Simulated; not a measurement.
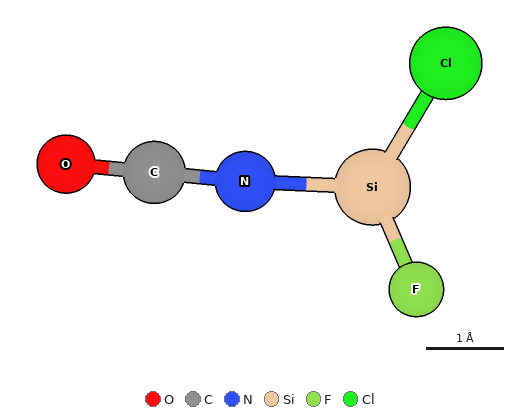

**Figure 1.** The input geometry (ball-and-stick view, seen on its broad side).

Single-point calculation, with input and output: CClFNOSi

- system: CClFNOSi, multiplicity 2
- method: CCSD(T)/def2-SVP, UHF

The geometry was optimised with B3LYP/def2-SVP.

**The input**
```yaml
crystal:
  periodic: [false, false, false]
  atoms:
    - symbol: O
      position_ang: [0.760023, -2.651887, 1.455580]
    - symbol: C
      position_ang: [0.565881, -1.634762, 0.917169]
    - symbol: N
      position_ang: [0.388929, -0.575665, 0.368255]
    - symbol: Si
      position_ang: [-0.292096, 0.715168, -0.525568]
    - symbol: F
      position_ang: [0.843196, 1.227596, -1.563790]
    - symbol: Cl
      position_ang: [-0.748633, 2.279651, 0.752855]
basis:
  gaussian:
    orbitals: def2-SVP
magnetization:
  spin_polarized: true
  initial_magnetization: 1
correlation:
  method: ccsd_t
  frozen_orbitals: {C: 1, Cl: 5, F: 1, "N": 1, O: 1, Si: 5}
scf:
  omitted_lower_state_checks: [cluster_reference, increment]
```

Command:
```bash
dft run run.yaml --threads 1 --pin off --max-ram 3480MiB --events-out events.jsonl --progress --plain --runs-dir runs
```

**Log**
```
Functional definition: HF
  name "HF"
  exchange = exact_x
  correlation = 0
these checks for a lower state are left out or cut short: cluster_reference, increment
868 factors; integrals over basis functions are off by at most 7.5e-4 eV
mean field evaluation 1: about -27608.1549 eV, gradient 3.0e1 eV
mean field evaluation 2: about -27608.2101 eV, gradient 3.0e1 eV
mean field evaluation 4: about -27611.9795 eV, gradient 3.1e0 eV
mean field evaluation 8: about -27612.0709 eV, gradient 4.5e-1 eV
mean field -27612.07401581 eV, -1014.7250039449 hartree, gradient 3.6e-6 eV, S^2 0.753861; 0 other end points of the search recorded, 0 dependent functions left out
14 core orbitals not correlated: weight in the atoms' cores, before any rotation towards them, 1.000 or more for the frozen orbitals, at most 0.000 for the correlated occupied ones
reference -27612.07401581 eV, -1014.7250039449 hartree; 17, 16 occupied and 61, 62 virtual orbitals, 868 factors
second order -22.85968163 eV of doubles, -0.00000000 eV of singles
cycle   1  -22.50396101 eV  change    3.6e-1 eV  update   1.4e-1
cycle   2  -23.12433159 eV  change   -6.2e-1 eV  update   4.4e-2
cycle   3  -23.28588397 eV  change   -1.6e-1 eV  update   2.2e-2
cycle   4  -23.28500412 eV  change    8.8e-4 eV  update   5.5e-3
cycle   5  -23.28014483 eV  change    4.9e-3 eV  update   2.6e-3
cycle   6  -23.28014941 eV  change   -4.6e-6 eV  update   1.0e-3
cycle   7  -23.28036648 eV  change   -2.2e-4 eV  update   4.7e-4
cycle   8  -23.28042179 eV  change   -5.5e-5 eV  update   1.5e-4
cycle   9  -23.28048514 eV  change   -6.3e-5 eV  update   7.0e-5
cycle  10  -23.28048956 eV  change   -4.4e-6 eV  update   2.7e-5
perturbative correction -0.74218311 eV, -0.0272747264 hartree
Total energy: -27636.09668848 eV, -1015.6078208826 hartree
Checks for a lower state left out: cluster_reference, increment
```

**Key numbers**

```json
{"quantity": "outcome", "value": "converged"}
{"quantity": "total energy", "value": "−1015.607821 hartree"}
{"quantity": "SCF energy", "value": "−1014.725004 hartree"}
{"quantity": "MP2 energy", "value": "−1015.565082 hartree"}
{"quantity": "CCSD energy", "value": "−1015.580546 hartree"}
{"quantity": "correlation energy", "value": "−0.882817 hartree"}
{"quantity": "(T) correction", "value": "−0.027275 hartree"}
{"quantity": "basis functions", "value": "92"}
{"quantity": "T1 diagnostic", "value": "0.017"}
{"quantity": "⟨S²⟩", "value": "0.754"}
{"quantity": "SCF solution under orbital rotations", "value": "stable"}
{"quantity": "hardware", "value": "1 thread of Arm Neoverse V1, 24 GiB of memory available, shared host"}
{"quantity": "wall time", "value": "38 s"}
{"quantity": "peak memory", "value": "0.66 GiB"}
```
